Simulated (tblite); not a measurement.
## Geometry relaxation of C5H11BNSi (part 1 of 4)

The run: geometry relaxation of C5H11BNSi, multiplicity 2. Method and program: GFN2-xTB geometry optimisation, gas phase (tblite 0.8.0).

It belongs to a series of runs on one base structure; here: H removed from sp3 C.

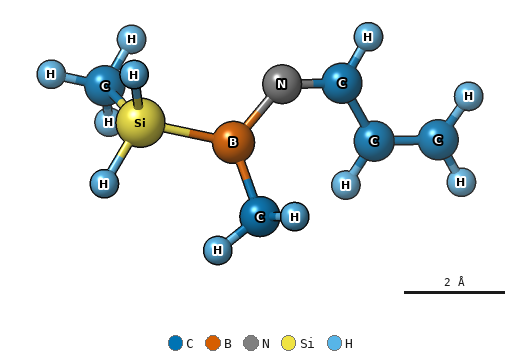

Fig. 1: The starting structure (ball-and-stick view, seen at a tilt).

The input
```
{"job": {"kind": "relax", "xc": "GFN2-xTB", "basis": "xTB"}, "charge": 0, "multiplicity": 2}
C      0.477700    -1.862400     0.316900
B     -0.405700    -0.546900     0.573000
N      0.247800     0.767900     1.025300
C      1.429100     1.244100     0.768400
C      2.391700     0.600100    -0.138400
C      3.643400     1.032600    -0.225400
Si    -2.330700    -0.717800     0.711900
C     -3.130400     0.421700    -0.521000
H     -0.177100    -2.739900     0.124700
H      1.106600    -2.065000     1.203900
H      1.703800     2.175200     1.235400
H      2.082400    -0.197700    -0.806000
H      3.998700     1.843500     0.413900
H      4.341300     0.572000    -0.921900
H     -2.763800    -0.339200     2.073300
H     -2.735400    -2.106900     0.450800
H     -4.238200     0.328800    -0.445200
H     -2.813700     0.131500    -1.548600
H     -2.837300     1.467500    -0.309600
```

The first line tells a small driver script what to run in tblite; the rest is the geometry in Å.

Run on 1 CPU thread, shared host.

Launch command:
```bash
OMP_NUM_THREADS=1 python <driver script> task.json out
```

Log
```
step      E/eV     max force
  0    -599.26730    3.870
  1    -599.75410    2.578
  2    -600.02915    1.582
  3    -600.09835    0.860
  4    -600.16106    0.655
  5    -600.19773    0.614
  6    -600.21951    0.377
  7    -600.23791    0.408
  8    -600.25747    0.392
  9    -600.27609    0.381
 10    -600.29334    0.382
 11    -600.30841    0.327
 12    -600.32118    0.305
 13    -600.33210    0.278
 14    -600.34386    0.265
 15    -600.35618    0.237
 16    -600.36617    0.236
 17    -600.37335    0.218
 18    -600.38038    0.195
 19    -600.38939    0.239
 20    -600.40105    0.295
 21    -600.41366    0.272
 22    -600.42443    0.214
 23    -600.43409    0.255
 24    -600.44592    0.287
 25    -600.46072    0.266
 26    -600.47423    0.300
 27    -600.48564    0.215
 28    -600.49616    0.263
 29    -600.50727    0.293
 30    -600.51922    0.257
 31    -600.53013    0.226
 32    -600.53836    0.207
 33    -600.54508    0.214
 34    -600.55269    0.258
 35    -600.56362    0.293
 36    -600.57536    0.330
 37    -600.58403    0.386
 38    -600.59264    0.229
 39    -600.60096    0.233
 40    -600.61192    0.247
 41    -600.61803    0.239
 42    -600.62581    0.233
 43    -600.63173    0.217
 44    -600.63762    0.205
 45    -600.64419    0.206
 46    -600.65190    0.210
 47    -600.65782    0.216
 48    -600.66391    0.273
 49    -600.66972    0.185
 50    -600.68152    0.181
 51    -600.68774    0.207
 52    -600.69826    0.229
 53    -600.70640    0.225
 54    -600.71527    0.211
 55    -600.72259    0.182
 56    -600.72793    0.154
 57    -600.73192    0.181
 58    -600.73591    0.182
 59    -600.73993    0.179
 60    -600.74484    0.163
 61    -600.74849    0.140
 62    -600.75143    0.153
 63    -600.75391    0.145
 64    -600.75605    0.133
 65    -600.75798    0.119
 66    -600.76013    0.107
 67    -600.76230    0.110
 68    -600.76446    0.114
 69    -600.76648    0.098
 70    -600.76855    0.109
 71    -600.77104    0.133
 72    -600.77441    0.135
 73    -600.77875    0.150
 74    -600.78268    0.101
 75    -600.78562    0.153
 76    -600.78810    0.148
 77    -600.79031    0.145
 78    -600.79263    0.141
 79    -600.79483    0.126
 80    -600.79717    0.125
 81    -600.80042    0.142
 82    -600.80450    0.159
 83    -600.80880    0.138
 84    -600.81195    0.148
 85    -600.81428    0.116
 86    -600.81638    0.104
 87    -600.81927    0.119
 88    -600.82109    0.092
 89    -600.82250    0.074
 90    -600.82371    0.069
 91    -600.82525    0.084
 92    -600.82690    0.106
 93    -600.82824    0.089
 94    -600.82927    0.080
 95    -600.83022    0.089
 96    -600.83163    0.093
 97    -600.83329    0.093
 98    -600.83482    0.118
 99    -600.83634    0.125
100    -600.83778    0.107
101    -600.83916    0.067
102    -600.84041    0.061
103    -600.84151    0.069
104    -600.84248    0.088
105    -600.84355    0.084
106    -600.84481    0.118
107    -600.84630    0.073
108    -600.84751    0.077
109    -600.84870    0.094
110    -600.85032    0.091
111    -600.85269    0.109
112    -600.85521    0.088
113    -600.85704    0.078
114    -600.85819    0.075
115    -600.85904    0.103
116    -600.86006    0.061
117    -600.86161    0.070
118    -600.86301    0.104
119    -600.86423    0.082
120    -600.86533    0.062
121    -600.86620    0.072
122    -600.86694    0.082
123    -600.86773    0.093
124    -600.86867    0.080
125    -600.86956    0.061
126    -600.87024    0.069
127    -600.87074    0.060
128    -600.87123    0.061
129    -600.87193    0.055
130    -600.87267    0.049
131    -600.87319    0.065
132    -600.87359    0.051
133    -600.87394    0.044
134    -600.87423    0.033
135    -600.87447    0.028
136    -600.87464    0.021
137    -600.87476    0.019
138    -600.87487    0.022
139    -600.87502    0.026
140    -600.87526    0.037
141    -600.87565    0.049
142    -600.87615    0.054
143    -600.87665    0.060
144    -600.87712    0.063
145    -600.87757    0.063
146    -600.87799    0.055
147    -600.87832    0.042
148    -600.87854    0.037
149    -600.87872    0.035
150    -600.87889    0.026
151    -600.87901    0.019
152    -600.87907    0.015
153    -600.87911    0.016
154    -600.87916    0.015
155    -600.87923    0.017
156    -600.87933    0.020
157    -600.87942    0.022
158    -600.87952    0.028
159    -600.87962    0.037
160    -600.87974    0.034
161    -600.87986    0.026
162    -600.87994    0.021
163    -600.87998    0.013
164    -600.88001    0.009
```

Trajectory as extended XYZ (Å, eV, eV/Å), 43 of the 165 frames kept, from step=0 to step=164
```
19
Properties=species:S:1:pos:R:3:forces:R:3 step=0 energy=-599.26730
C     0.4777   -1.8624    0.3169   -2.6830   1.0720   2.0520
B    -0.4057   -0.5469    0.5730    3.7700   0.8680   0.0940
N     0.2478    0.7679    1.0253    0.2060  -1.3070  -0.8950
C     1.4291    1.2441    0.7684   -1.7380  -2.0380  -0.5480
C     2.3917    0.6001   -0.1384   -0.2970   0.7470  -0.0390
C     3.6434    1.0326   -0.2254    0.5140   0.2030   0.0390
Si   -2.3307   -0.7178    0.7119    0.3740  -0.4450   0.8000
C    -3.1304    0.4217   -0.5210   -0.8310   0.5340  -0.8780
H    -0.1771   -2.7399    0.1247    0.9620   0.3430  -0.3750
H     1.1066   -2.0650    1.2039    0.1330   0.0170  -0.8800
H     1.7038    2.1752    1.2354    0.1730   0.1140   0.2000
H     2.0824   -0.1977   -0.8060   -0.3210   0.0470   0.3860
H     3.9987    1.8435    0.4139    0.0130  -0.3380  -0.3470
H     4.3413    0.5720   -0.9219   -0.0670   0.2450   0.3560
H    -2.7638   -0.3392    2.0733   -0.1300  -0.1100  -0.0530
H    -2.7354   -2.1069    0.4508   -0.2590  -0.0850   0.0230
H    -4.2382    0.3288   -0.4452    0.8190   0.2550  -0.2540
H    -2.8137    0.1315   -1.5486   -0.3690   0.4770   0.6750
H    -2.8373    1.4675   -0.3096   -0.2690  -0.6000  -0.3550
19
Properties=species:S:1:pos:R:3:forces:R:3 step=4 energy=-600.16106
C     0.3480   -1.8374    0.4590   -0.1700   0.1220   0.4850
B    -0.2897   -0.5174    0.5695   -0.3760   0.0810   0.0760
N     0.2570    0.7192    0.9932   -0.5330  -0.3770   0.0580
C     1.3990    1.2009    0.7435    0.5160   0.1670  -0.2760
C     2.3772    0.6375   -0.1588    0.0680   0.0610  -0.3110
C     3.6445    1.0391   -0.2231    0.0820   0.1490  -0.0030
Si   -2.2852   -0.7250    0.7303    0.1220  -0.0110   0.0490
C    -3.1365    0.4198   -0.5241   -0.1280   0.0520  -0.1330
H    -0.1287   -2.7214    0.0872   -0.0230  -0.1830  -0.3390
H     1.1285   -2.0683    1.1556    0.4690  -0.2180   0.1770
H     1.6915    2.1292    1.2324    0.0320  -0.0080   0.2140
H     2.0598   -0.1909   -0.7780   -0.1760  -0.0150   0.0290
H     4.0106    1.8382    0.4024    0.0400   0.0110  -0.0590
H     4.3463    0.5835   -0.9027    0.0440   0.0050   0.1140
H    -2.7717   -0.3474    2.0750    0.0350  -0.0910  -0.0660
H    -2.7510   -2.1073    0.4553   -0.0200   0.1310   0.0660
H    -4.2221    0.3451   -0.4631    0.1570   0.0240  -0.0240
H    -2.8340    0.1601   -1.5372   -0.0850   0.1100   0.0330
H    -2.8535    1.4518   -0.3349   -0.0530  -0.0120  -0.0890
19
Properties=species:S:1:pos:R:3:forces:R:3 step=8 energy=-600.25747
C     0.3139   -1.8580    0.5667    0.2210  -0.0790  -0.0050
B    -0.3297   -0.5229    0.5884    0.1210  -0.2750   0.2520
N     0.2634    0.6955    0.9779    0.3110  -0.0160  -0.1230
C     1.4025    1.2027    0.7186   -0.0730   0.0510   0.0900
C     2.3783    0.6629   -0.2057   -0.3020   0.0340   0.0580
C     3.6494    1.0557   -0.2331    0.0470   0.0080  -0.0910
Si   -2.2824   -0.7171    0.7266   -0.1880   0.1590  -0.1890
C    -3.1408    0.4251   -0.5328    0.0410   0.0180   0.0370
H    -0.1052   -2.7126    0.0400    0.1610   0.2160   0.1570
H     1.1871   -2.1020    1.1614   -0.1060  -0.1050   0.0130
H     1.6946    2.1076    1.2666   -0.0120  -0.2340   0.0030
H     2.0287   -0.1926   -0.7765    0.0740   0.1640  -0.0950
H     4.0205    1.8496    0.3951   -0.0660   0.0490  -0.0660
H     4.3637    0.5828   -0.8828    0.1020  -0.0440   0.0230
H    -2.7681   -0.3640    2.0685   -0.0540   0.0020   0.0850
H    -2.7587   -2.0872    0.4676   -0.0830  -0.0540  -0.0020
H    -4.2148    0.3492   -0.4679   -0.2170  -0.0080   0.0090
H    -2.8483    0.1791   -1.5445    0.0180  -0.0320  -0.1640
H    -2.8640    1.4553   -0.3528    0.0060   0.1460   0.0070
19
Properties=species:S:1:pos:R:3:forces:R:3 step=12 energy=-600.32118
C     0.3440   -1.8826    0.6429    0.0580   0.0170  -0.0190
B    -0.3429   -0.5658    0.6667    0.0260   0.0940   0.0050
N     0.2971    0.6419    0.9540   -0.0670  -0.1010   0.2800
C     1.4021    1.2052    0.7070    0.0980  -0.1380  -0.0380
C     2.3642    0.6972   -0.2422    0.1970   0.0040  -0.0640
C     3.6459    1.0688   -0.2587   -0.0210   0.0180   0.0330
Si   -2.3139   -0.6897    0.7001    0.2020  -0.1220   0.1310
C    -3.1596    0.4498   -0.5570   -0.0680  -0.0030  -0.0060
H    -0.0574   -2.6754    0.0345    0.0050  -0.1830   0.0590
H     1.2283   -2.1605    1.1874    0.1140  -0.0360   0.1240
H     1.7026    2.0624    1.3093   -0.0290  -0.0050   0.0330
H     2.0164   -0.1587   -0.8077    0.0180   0.0940  -0.1600
H     4.0086    1.8682    0.3692   -0.0540   0.0370  -0.0600
H     4.3920    0.5726   -0.8596   -0.1230   0.0130  -0.0100
H    -2.7771   -0.3768    2.0726   -0.0820   0.0550  -0.0930
H    -2.7841   -2.0758    0.4759   -0.0790   0.0600  -0.0640
H    -4.2383    0.3547   -0.4726    0.0290   0.1310  -0.1230
H    -2.8619    0.1915   -1.5720   -0.1060   0.0880   0.0640
H    -2.8760    1.4824   -0.3683   -0.1150  -0.0250  -0.0940
19
Properties=species:S:1:pos:R:3:forces:R:3 step=16 energy=-600.36617
C     0.3876   -1.9009    0.6741   -0.0770  -0.1610   0.0900
B    -0.3278   -0.5934    0.7194    0.0510  -0.1360  -0.0790
N     0.3302    0.5973    1.0044    0.0780   0.0000   0.0080
C     1.4149    1.1776    0.7122   -0.0560   0.0240   0.1770
C     2.3684    0.7122   -0.2690   -0.1860  -0.0350   0.0150
C     3.6458    1.0825   -0.2701   -0.0090   0.0510  -0.0260
Si   -2.3018   -0.6890    0.6995   -0.1710   0.1180  -0.1110
C    -3.1773    0.4596   -0.5620    0.0570  -0.0050   0.0310
H    -0.0201   -2.6932    0.0635    0.0540  -0.1250   0.0800
H     1.2648   -2.1991    1.2303   -0.0160   0.1050  -0.0170
H     1.7018    2.0229    1.3353    0.1400   0.0680   0.0060
H     2.0214   -0.1107   -0.8762   -0.0200  -0.0660  -0.1010
H     3.9889    1.8954    0.3431    0.0850   0.0500   0.0930
H     4.3849    0.5685   -0.8569    0.0300   0.0720  -0.1270
H    -2.8077   -0.3660    2.0554   -0.0320   0.0530  -0.0730
H    -2.8216   -2.0579    0.4607    0.0210   0.0720  -0.0580
H    -4.2589    0.3884   -0.5033    0.0150  -0.0510   0.0660
H    -2.8932    0.2155   -1.5818    0.0200  -0.0370  -0.0130
H    -2.9101    1.4995   -0.3973    0.0180   0.0040   0.0410
19
Properties=species:S:1:pos:R:3:forces:R:3 step=20 energy=-600.40105
C     0.3893   -1.9498    0.7208   -0.0210   0.0410  -0.0140
B    -0.3133   -0.6331    0.7325   -0.1420   0.1020   0.0780
N     0.3584    0.5514    1.0505   -0.0180  -0.1730  -0.0470
C     1.4227    1.1583    0.7475    0.0930  -0.0620  -0.1790
C     2.3510    0.7191   -0.2835    0.1930   0.0710   0.0440
C     3.6313    1.1037   -0.2836   -0.0730  -0.0020  -0.0340
Si   -2.3114   -0.6670    0.6795    0.2350  -0.0660   0.0580
C    -3.1838    0.4718   -0.5685   -0.0730   0.1050  -0.1360
H     0.0173   -2.7551    0.1062    0.0000  -0.1120   0.1130
H     1.2920   -2.1961    1.2590   -0.0120   0.0220   0.0200
H     1.7379    2.0122    1.3542   -0.0310  -0.1430  -0.0150
H     2.0184   -0.0853   -0.9394   -0.0220   0.1810   0.2320
H     3.9924    1.9116    0.3432   -0.0970  -0.2250  -0.0520
H     4.3733    0.5989   -0.8874   -0.1340   0.2050  -0.0400
H    -2.8405   -0.3396    2.0218   -0.0100   0.0610  -0.0090
H    -2.8427   -2.0256    0.4300    0.0100  -0.0050  -0.0590
H    -4.2650    0.3976   -0.5058   -0.0070  -0.0660   0.0750
H    -2.9094    0.2235   -1.5890    0.0460  -0.0030  -0.0510
H    -2.9277    1.5129   -0.4065    0.0640   0.0680   0.0180
19
Properties=species:S:1:pos:R:3:forces:R:3 step=23 energy=-600.43409
C     0.3829   -1.9976    0.7731    0.0620   0.1420  -0.0580
B    -0.3120   -0.6691    0.7563   -0.0460  -0.0450   0.0870
N     0.3980    0.4850    1.0822   -0.0090  -0.0150  -0.1170
C     1.4352    1.1292    0.7663   -0.0280  -0.0690  -0.0170
C     2.3428    0.7350   -0.2906    0.0220   0.0080  -0.0720
C     3.6123    1.1279   -0.3047    0.1400   0.0450  -0.0210
Si   -2.2976   -0.6466    0.6595   -0.1020  -0.0230   0.0230
C    -3.1929    0.4949   -0.5878    0.1090  -0.0630   0.0750
H     0.0584   -2.8326    0.1713   -0.1200  -0.0230   0.1290
H     1.3133   -2.1855    1.2862    0.0240  -0.0100   0.0620
H     1.7706    1.9746    1.3707   -0.1360  -0.1170   0.1240
H     2.0095   -0.0361   -0.9698   -0.1390  -0.0740   0.0460
H     3.9856    1.8991    0.3429   -0.0120   0.0670   0.1790
H     4.3467    0.6619   -0.9328    0.0270   0.0360  -0.2510
H    -2.8748   -0.3026    1.9856    0.0820   0.0120  -0.0640
H    -2.8610   -1.9928    0.3887    0.0690   0.0240  -0.0190
H    -4.2729    0.3955   -0.4954    0.1300   0.0210  -0.0190
H    -2.9185    0.2320   -1.6068   -0.0450   0.1240   0.0140
H    -2.9354    1.5370   -0.4136   -0.0270  -0.0410  -0.1020
19
Properties=species:S:1:pos:R:3:forces:R:3 step=27 energy=-600.48564
C     0.3954   -2.0442    0.8267    0.0160  -0.1240   0.1750
B    -0.3241   -0.7276    0.8071    0.1160  -0.0590  -0.1680
N     0.4420    0.3888    1.0896   -0.1190   0.1480  -0.0770
C     1.4551    1.0690    0.7876    0.0710   0.0230   0.1060
C     2.3454    0.7587   -0.3115   -0.0560  -0.0820   0.0200
C     3.6108    1.1715   -0.3429   -0.1260  -0.0210  -0.0250
Si   -2.2932   -0.6256    0.6360    0.0690  -0.0250  -0.0310
C    -3.1782    0.5176   -0.6038    0.0280   0.0270  -0.0410
H     0.0783   -2.9433    0.3156   -0.1280   0.1320   0.1070
H     1.3408   -2.1667    1.3373    0.0160  -0.0220  -0.0500
H     1.7778    1.8864    1.4315   -0.0570  -0.0380   0.1830
H     1.9614    0.0175   -0.9961    0.0530  -0.0330  -0.1650
H     3.9724    1.8825    0.3859    0.0790  -0.0710  -0.1270
H     4.3079    0.7815   -1.0677   -0.0150   0.1810   0.0460
H    -2.9020   -0.2424    1.9245    0.0120  -0.0140   0.1380
H    -2.8666   -1.9477    0.3214   -0.0100  -0.1320   0.0170
H    -4.2499    0.3941   -0.4806   -0.0130   0.0610  -0.0560
H    -2.9370    0.2740   -1.6328    0.0290   0.0090  -0.0550
H    -2.9461    1.5652   -0.4466    0.0340   0.0390   0.0050
```

Time and hardware: the GFN2-xTB geometry optimisation behind this (19 atoms in its input) took 1.2 s of wall time on one thread of Arm Neoverse V2, with a peak memory of 0.18 GiB. The machine was shared, so the time is rough.
